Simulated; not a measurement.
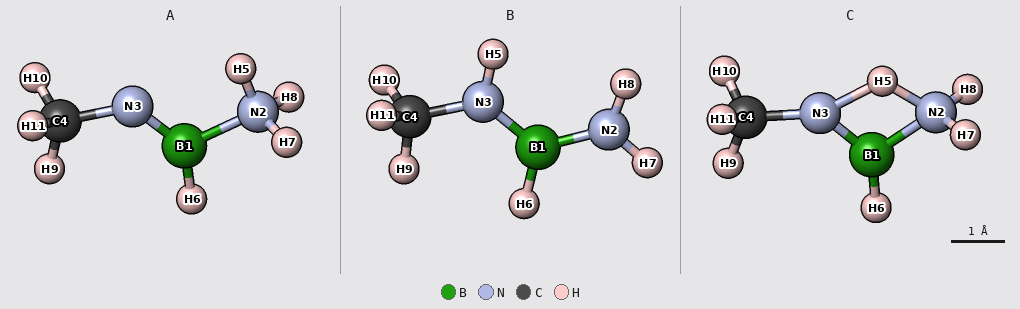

Three geometries of CH7BN2: a saddle point and the two minima that it joins, in shuffled order. The picture is a ball-and-stick view, seen at a tilt. Sticks join atoms that are closer than about 1.2 times the sum of their covalent radii (a little more with hydrogen).

Stationary points at PBE0-D4/def2-TZVP, single-point energies with CCSD(T)/CBS, r2SCAN-D4, wB97X-V, PBE-QIDH (def2-TZVPP where no basis is named). The energies are electronic, without zero-point or thermal terms, and both ends are the minima reached downhill from the saddle, with any fragments still in contact. CCSD(T)/CBS stands for a frozen-core estimate: MP2 correlation extrapolated from def2-TZVPP and def2-QZVPP, CCSD(T) minus MP2 from the smaller set.

Question: Identify the saddle point and describe the reaction.

Answer: Frame C is the saddle point. From B over the saddle to A, a bond forms: N2–H5 (2.70 → 1.24 → 1.02 Å). A bond breaks: N3–H5 (1.01 → 1.41 → 2.26 Å). The saddle has one imaginary mode, 1474i cm⁻¹. With CCSD(T)/CBS the barrier is 57.9 kcal/mol from B and 11.7 kcal/mol from A, and A lies 46.2 kcal/mol above B.

```tsv
level	barrier from B (kcal/mol)	barrier from A (kcal/mol)	A less B (kcal/mol)
CCSD(T)/CBS	57.9	11.7	46.2
r2SCAN-D4	55.7	9.6	46.1
wB97X-V	59.4	11.3	48.1
PBE-QIDH	58.3	10.6	47.8
```

Against CCSD(T)/CBS, PBE-QIDH comes closest on the barrier from B (+0.4 kcal/mol) and r2SCAN-D4 misses most (−2.2 kcal/mol).

Time and hardware: 12 of the runs behind this (inputs of 11 atoms) took 2.5 to 73 s of wall time each (median 3.8 s), on 4 threads of Arm Neoverse V1. Among them: r2SCAN-D4/def2-TZVPP (3 runs), 2.5 s each; wB97X-V/def2-TZVPP (3 runs), 4.5 s each; PBE0-D4/def2-TZVP vibrational analysis (3 runs), 72 to 73 s each. Each time covers all that its run computed. The hosts were shared with other jobs. The program was a development build.
